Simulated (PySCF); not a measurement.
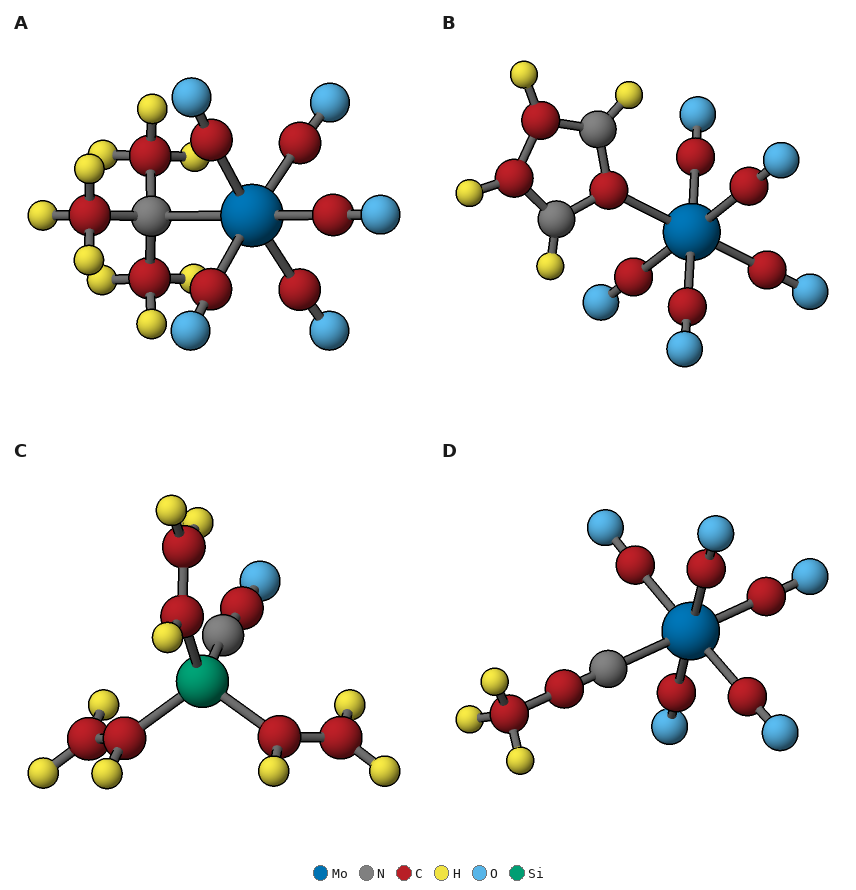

(Drawn from a calculation with PySCF.)

The species is neutral and a spin singlet.

> Match each picture to its SMILES.
(1) CC#[N]->[Mo](<-[C-]#[O+])(<-[C-]#[O+])(<-[C-]#[O+])(<-[C-]#[O+])<-[C-]#[O+]
(2) [O+]#[C-]->[Mo](<-[C-]#[O+])(<-[C-]#[O+])(<-[C-]#[O+])(<-[C-]#[O+])<-[c-]1[nH]cc[nH+]1
(3) C[N](C)(C)->[Mo](<-[C-]#[O+])(<-[C-]#[O+])(<-[C-]#[O+])(<-[C-]#[O+])<-[C-]#[O+]
(4) C=C[Si](C=C)(C=C)N=C=O

A is (3), B is (2), C is (4), D is (1).

Time and hardware: 4 timed runs behind this (inputs of 17 to 24 atoms) took 1.9 to 8.9 min of wall time each, on 2 threads of various AMD EPYC and Intel Xeon processors. The hosts were shared with other jobs, which can slow a run.
